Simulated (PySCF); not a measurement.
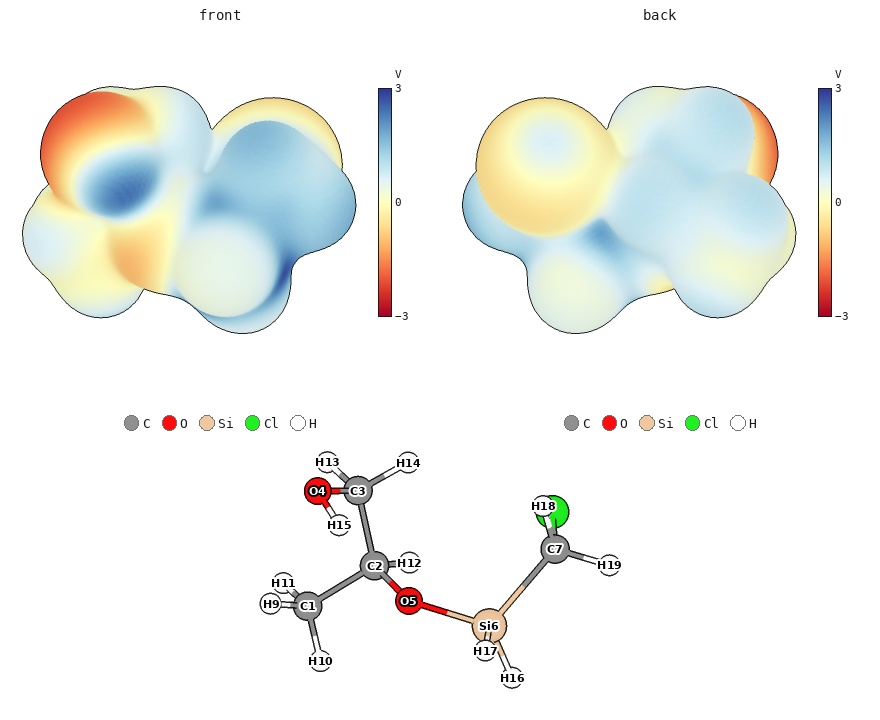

The picture shows: C4H11ClO2Si. The electrostatic potential painted on the density surface at 0.004 e/bohr³, seen from the front and from behind; the colour scale runs from red (negative) to blue (positive). The bare structure is drawn below in the same view.

Geometry: GFN2-xTB.

Level of theory: PBE0/pcSseg-1, SCF density, gas phase, non-relativistic (PySCF).

The calculation's input:

```
{"job": {"kind": "nmr", "xc": "PBE0", "basis": "pcSseg-1"}, "charge": 0, "multiplicity": 1}
C     -1.774538    -1.516185     0.475705
C     -0.747831    -0.584203    -0.154071
C     -1.409792     0.651496    -0.782300
O     -2.068057     1.429505     0.179641
O      0.126766    -0.119228     0.858089
Si     1.732707    -0.053638     0.961962
C      2.519999     0.962190    -0.463227
Cl     2.179453     0.162010    -2.029225
H     -2.411748    -0.955903     1.155476
H     -1.267920    -2.300845     1.031482
H     -2.389376    -1.965030    -0.299037
H     -0.180488    -1.113466    -0.926739
H     -2.159899     0.347987    -1.514483
H     -0.634508     1.241800    -1.292636
H     -1.466406     1.518938     0.930956
H      2.354949    -1.375970     0.911028
H      1.867901     0.676923     2.213271
H      2.117305     1.970178    -0.542901
H      3.601678     1.032691    -0.385849
```

Command:

```sh
OMP_NUM_THREADS=1 python probes_run.py task.json out
```

Describe the electrostatic potential map.

The most negative region (about −2.0 V, or −46 kcal/mol for a unit charge) lies over O4, the most positive (about +2.4 V, or +55 kcal/mol for a unit charge) over Si6 and H15. Cl8 shows a σ-hole: about +0.6 V, or +14 kcal/mol for a unit charge at the tip opposite its bond, against about −0.2 V on its flanks. O4 is a likely acceptor of a hydrogen bond.

Run time: the PBE0/pcSseg-1 NMR shielding run behind this (19 atoms in its input) took 46 s (wall time) on one thread of Arm Neoverse V1, with a peak memory of 0.93 GiB. The host was shared with other jobs, which can slow a run.
